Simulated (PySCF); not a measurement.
# C5H5F3O: one change and its effect

System: C5H5F3O.
Method of run A: GIAO PBE0/pcSseg-1 NMR shielding, non-relativistic, gas phase (PySCF 2.14.0).

The geometry comes from this level: GFN2-xTB. Text and figures count atoms from 1; the logs count them from 0 in places.

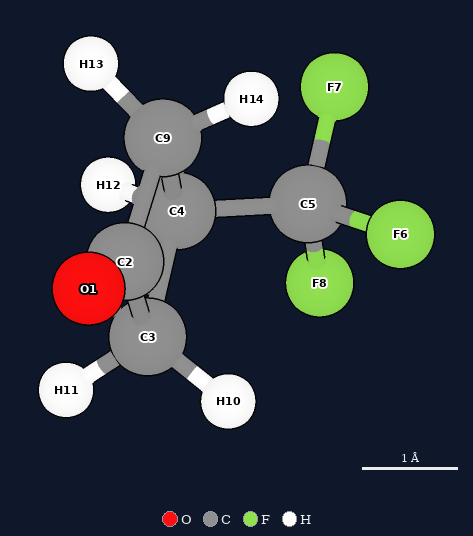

Figure 1. The structure as given in the input (ball-and-stick view, seen at a tilt; atoms are numbered from 1 in the order of the input). Bond lengths as drawn: C–C 1.51 to 1.54 Å, C–F 1.34 Å, C–H 1.09 Å and C–O 1.19 Å.

**Input, run A**
```
{"job": {"kind": "nmr", "xc": "PBE0", "basis": "pcSseg-1"}, "charge": 0, "multiplicity": 1}
O      2.877191     0.150201    -0.196481
C      1.704538    -0.012715    -0.068834
C      0.627928    -0.641732    -0.935328
C     -0.373125    -0.434369     0.220087
C     -1.575864     0.416082    -0.130696
F     -1.236911     1.583084    -0.697871
F     -2.310864     0.716478     0.951218
F     -2.395441    -0.204016    -0.993648
C      0.712629     0.293842     1.038835
H      0.408378    -0.060903    -1.830682
H      0.813429    -1.672755    -1.228697
H     -0.741746    -1.355475     0.672202
H      0.952526    -0.139053     2.007329
H      0.536653     1.360859     1.170399
```

The first line tells a small driver script what to run in PySCF; the rest is the geometry in Å.

Command:
```bash
OMP_NUM_THREADS=1 python <driver script> task.json out
```

Hardware: 1 CPU thread, shared host.

**Output (run A)**
```
coarse grid: 12880 points
cycle   1  E = -567.3392885554  dE =  1.634e+00  |g| = 1.117e+00  |ddm| = 3.404e+00
cycle   2  E = -566.8446349733  dE =  4.947e-01  |g| = 2.019e+00  |ddm| = 2.393e+00
cycle   3  E = -567.5459196289  dE = -7.013e-01  |g| = 2.988e-01  |ddm| = 1.864e+00
cycle   4  E = -567.5625579537  dE = -1.664e-02  |g| = 8.297e-02  |ddm| = 2.410e-01
cycle   5  E = -567.5636324512  dE = -1.074e-03  |g| = 2.138e-02  |ddm| = 6.016e-02
cycle   6  E = -567.5637218531  dE = -8.940e-05  |g| = 5.520e-03  |ddm| = 1.769e-02
cycle   7  E = -567.5637275148  dE = -5.662e-06  |g| = 9.710e-04  |ddm| = 4.466e-03
final grid: 128920 points
cycle   8  E = -567.6477267213  dE = -3.474e-05  |g| = 1.356e-02  |ddm| = 2.961e-02
cycle   9  E = -567.6476260563  dE =  1.007e-04  |g| = 2.694e-02  |ddm| = 2.706e-02
cycle  10  E = -567.6477615501  dE = -1.355e-04  |g| = 2.081e-03  |ddm| = 1.907e-02
cycle  11  E = -567.6477623607  dE = -8.106e-07  |g| = 2.856e-04  |ddm| = 1.520e-03
cycle  12  E = -567.6477623697  dE = -9.060e-09  |g| = 1.336e-04  |ddm| = 2.550e-04
cycle  13  E = -567.6477623726  dE = -2.911e-09  |g| = 2.510e-05  |ddm| = 9.069e-05
cycle  14  E = -567.6477623727  dE = -1.228e-10  |g| = 6.489e-06  |ddm| = 2.288e-05
converged SCF energy = -567.6477623727

GIAO shielding tensors (ppm)
atom      isotropic    diamagn.    paramagn.     s11        s22        s33       span
  0 O     -343.925     395.640    -739.565   -905.881   -431.242    305.349   1211.230
  1 C      -19.534     251.962    -271.496   -110.794    -50.650    102.842    213.636
  2 C      136.641     252.667    -116.026    100.574    146.416    162.933     62.359
  3 C      156.985     252.948     -95.963    135.688    152.062    183.205     47.516
  4 C       50.108     241.305    -191.198     45.343     48.375     56.605     11.261
  5 F      272.358     475.193    -202.835    188.129    276.361    352.585    164.456
  6 F      255.889     472.385    -216.496    169.868    257.592    340.206    170.338
  7 F      255.936     472.370    -216.434    169.909    257.675    340.222    170.313
  8 C      136.678     252.659    -115.981    100.602    146.457    162.975     62.373
  9 H       28.301      29.809      -1.507     24.251     28.028     32.625      8.374
 10 H       28.448      29.453      -1.004     24.369     27.070     33.906      9.537
 11 H       28.860      30.855      -1.995     25.451     27.092     34.037      8.587
 12 H       28.455      29.461      -1.006     24.374     27.078     33.912      9.537
 13 H       28.305      29.816      -1.511     24.252     28.036     32.628      8.376
```

Run B used a changed input.

**The two runs side by side**

| quantity | run A | run B |
| --- | --- | --- |
| outcome | converged | converged |
| total energy (hartree) | −567.647762 | −567.655316 |
| HOMO (eV) | −7.67 | −7.56 |
| LUMO (eV) | −1.06 | −0.86 |
| dipole moment (D) | 1.87 | 2.27 |
| shielding of O1 (ppm) | −343.9 | −304.9 |
| shielding of C2 (ppm) | −19.5 | −26.7 |
| shielding of C5 (ppm) | 50.1 | 49.5 |
| shielding of F6 (ppm) | 272.4 | 273.2 |
| shielding of F7 (ppm) | 255.9 | 258.2 |
| shielding of F8 (ppm) | 255.9 | 258.2 |
| shielding of C9 (ppm) | 136.7 | 136.1 |
| SCF iterations | 14 | 14 |
| basis functions | 178 | 178 |
| wall time (shared host) | 27 s | 28 s |

Which change of the input explains these differences?

The change (lines with − go, lines with + come):
```diff
+"solvent": "chloroform"
+"pop": true
```

The total energy of run B is 4.7 kcal/mol lower: the change of the electrostatic solvation energy at this fixed geometry, without cavity or dispersion terms. The HOMO goes from −7.67 to −7.56 eV. The LUMO goes from −1.06 to −0.86 eV. The dipole moment goes from 1.87 to 2.27 D. Of all shieldings, the largest change is that of O1, by +39.1 ppm. The reaction field of the continuum polarises the molecule further, so the dipole moment is larger in solution. The number of SCF iterations is the same.

**Output (run B)**
```
coarse grid: 12880 points
cycle   1  E = -567.3580251516  dE =  1.616e+00  |g| = 1.099e+00  |ddm| = 3.403e+00
cycle   2  E = -566.9688214500  dE =  3.892e-01  |g| = 1.873e+00  |ddm| = 1.994e+00
cycle   3  E = -567.5592534602  dE = -5.904e-01  |g| = 2.444e-01  |ddm| = 1.468e+00
cycle   4  E = -567.5703492461  dE = -1.110e-02  |g| = 7.426e-02  |ddm| = 1.951e-01
cycle   5  E = -567.5712281493  dE = -8.789e-04  |g| = 1.839e-02  |ddm| = 5.215e-02
cycle   6  E = -567.5712926822  dE = -6.453e-05  |g| = 4.320e-03  |ddm| = 1.507e-02
cycle   7  E = -567.5712960605  dE = -3.378e-06  |g| = 7.670e-04  |ddm| = 3.099e-03
final grid: 128920 points
cycle   8  E = -567.6552830506  dE = -3.777e-05  |g| = 1.289e-02  |ddm| = 2.949e-02
cycle   9  E = -567.6552063360  dE =  7.671e-05  |g| = 2.419e-02  |ddm| = 2.420e-02
cycle  10  E = -567.6553148700  dE = -1.085e-04  |g| = 1.865e-03  |ddm| = 1.625e-02
cycle  11  E = -567.6553155206  dE = -6.506e-07  |g| = 2.804e-04  |ddm| = 1.301e-03
cycle  12  E = -567.6553155296  dE = -9.039e-09  |g| = 1.275e-04  |ddm| = 2.286e-04
cycle  13  E = -567.6553155322  dE = -2.574e-09  |g| = 2.287e-05  |ddm| = 8.238e-05
cycle  14  E = -567.6553155323  dE = -1.055e-10  |g| = 5.844e-06  |ddm| = 1.960e-05
converged SCF energy = -567.6553155323

GIAO shielding tensors (ppm)
atom      isotropic    diamagn.    paramagn.     s11        s22        s33       span
  0 O     -304.864     397.208    -702.072   -831.569   -393.785    310.764   1142.333
  1 C      -26.722     252.414    -279.136   -111.482    -72.742    104.058    215.540
  2 C      136.055     252.840    -116.785    100.855    144.117    163.192     62.337
  3 C      157.207     253.013     -95.806    135.279    152.224    184.118     48.839
  4 C       49.472     241.940    -192.468     43.775     46.749     57.892     14.117
  5 F      273.219     475.474    -202.254    188.244    278.029    353.385    165.141
  6 F      258.163     472.672    -214.509    171.922    260.530    342.037    170.115
  7 F      258.219     472.658    -214.440    171.975    260.621    342.060    170.084
  8 C      136.084     252.829    -116.744    100.871    144.156    163.226     62.356
  9 H       28.175      29.662      -1.487     24.018     27.989     32.519      8.500
 10 H       28.228      29.124      -0.896     24.040     26.887     33.758      9.718
 11 H       28.545      30.510      -1.965     25.011     26.730     33.893      8.881
 12 H       28.233      29.131      -0.898     24.044     26.893     33.762      9.718
 13 H       28.180      29.670      -1.491     24.020     27.997     32.523      8.503
```

Hardware used for the timed runs behind this: one thread of Intel Xeon Platinum 8488C. The machines were shared with other jobs.
